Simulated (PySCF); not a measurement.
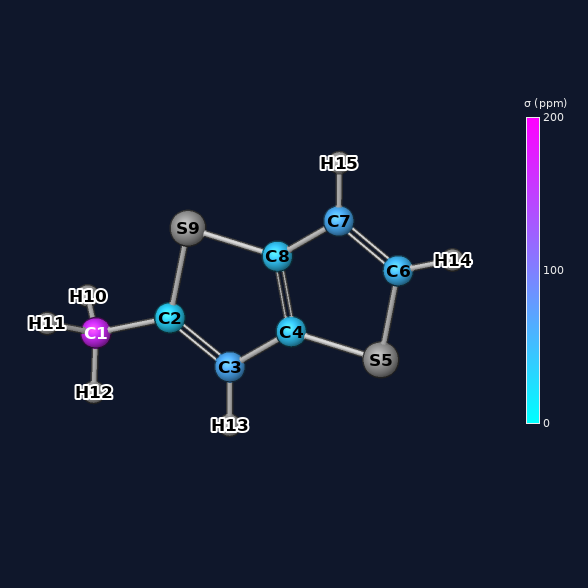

Atoms are coloured by their isotropic NMR shieldings (C only, the others grey). The geometry was computed by an optimisation with PBE0-D3(BJ)/def2-SVP. No frequency run is at hand to confirm it as a minimum. Method: GIAO PBE0/pcSseg-1 NMR shielding, non-relativistic, IEF-PCM cyclohexane (PySCF 2.14.0).

**Which C atom is the most shielded (lowest chemical shift)?**

C1 (165.8 ppm).

**Which C atom is the least shielded (highest chemical shift)?**

C2 (32.2 ppm).

**How wide is the range of C shifts?**

133.6 ppm.

List the isotropic NMR shieldings of the C atoms.

```
atom  σ (ppm)
  C1    165.8
  C2     32.2
  C3     62.0
  C4     40.4
  C6     51.3
  C7     59.9
  C8     40.1
```

Cost: the PBE0/pcSseg-1 NMR shielding run behind this (15 atoms in its input) needed 32 s (wall time) on one thread of Intel Xeon Platinum 8488C, with a peak memory of 1 GiB. The host was shared with other jobs, which can slow a run.
